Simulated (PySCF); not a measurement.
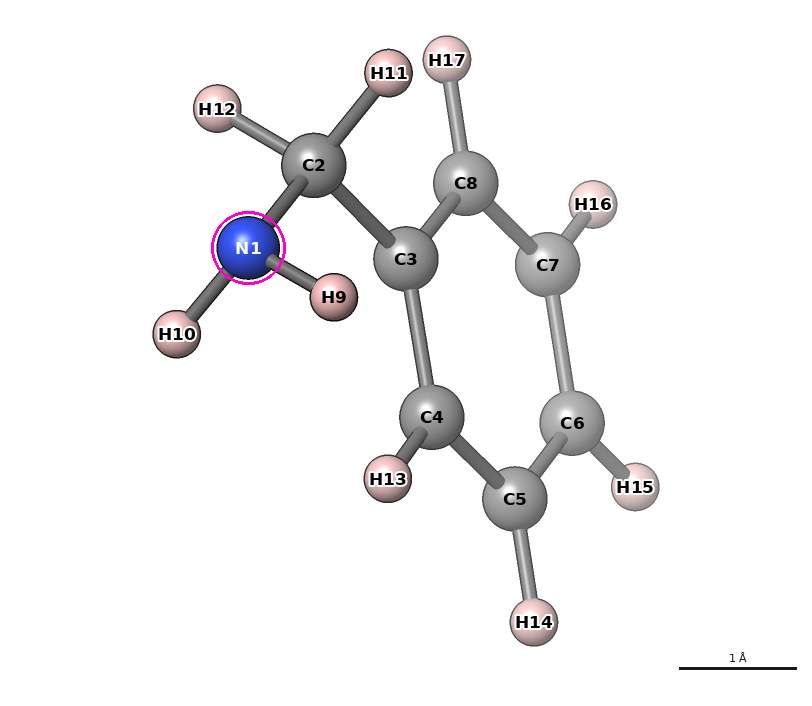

Orthographic view. Atoms fade into the background with distance from the viewer. Geometry: an image of a reaction path computed with GFN2-xTB, not a minimum.

Name the neighbours of the circled atom.

The circled atom is N1; it is bonded to C2, H9, H10.

Of C2 and C3, which is nearer the viewer?

C2; the bond to C3 points away from the viewer, so it looks shorter than its 1.52 Å.

Which atom is nearest the viewer?

H9, 2.9 Å in front of the mean position.

What is the shortest path along bonds from the circled atom to H13?

N1–C2–C3–C4–H13, 4 bonds; through space the two are 2.58 Å apart.

Run time: the PBE0/pcSseg-1 NMR shielding run behind this (17 atoms in its input) took 78 s (wall time) on one thread (processor not recorded).
